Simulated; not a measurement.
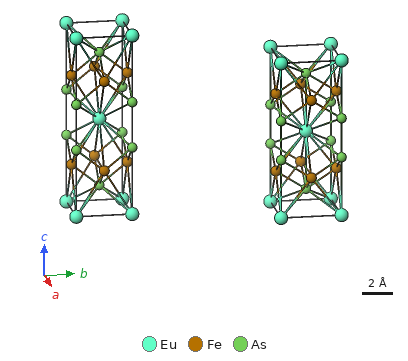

Two geometries of crystalline EuFe2As2 (a generated structure, set up in I4/mmm), drawn at one scale. One is the start of a relaxation, the other its converged end. A ball-and-stick model of the conventional cell (2 times the calculation's cell), seen slightly off an axis. Lengths and directions refer to the drawn axes.

Level of theory: DFT r2SCAN, scalar-relativistic, plane waves, PAW. Settings: plane-wave cutoff 500 eV; k-point mesh 10 × 10 × 10; occupations gaussian; smearing width 0.05 eV; collinear spin; cell and atoms relaxed; force threshold 0.005 eV/Å; at most 80 steps.

Q: Which of the two is the end point?

A: The left one is the relaxed one. Over 8 accepted moves (10 points after the start) the energy falls by 59.3 meV per atom. The largest force component goes from 0.16 to 0.0008 eV/Å. The pressure goes from −2.72 to 0.00 GPa. The SCF was repeated twice at an unchanged geometry on a basis and grid sized afresh for the cell, which shifted the energy by 0.7 meV per atom at most. The largest moves relative to the cell, 0.012 Å, are those of As atoms. Fe and Eu stay in place. The volume changes by −1.3 %, with a = b 4.148 → 3.836 Å (−7.5 %), c 10.862 → 12.533 Å (+15.4 %). Near-neighbour distances that change, for instance: As–Eu 4.062 → 4.675 Å, As–As 2.737 → 3.182 Å, Eu–Fe 3.417 → 3.674 Å, As–Eu 3.236 → 3.145 Å. The space group stays I4/mmm (No. 139).

Limits of the set-up: 4f states are treated without a Hubbard U.

Timing: the r2SCAN cell relaxation behind this (5 atoms in its input) took 5.7 min on 8 threads of Arm Neoverse V2, with a peak memory of 1.8 GiB. Command: `dft run input.yaml --threads 8 --pin off --max-ram 14336MiB --backend cpu --events-out ev --progress --plain --runs-dir out`. The host was shared, and the program was a development build.
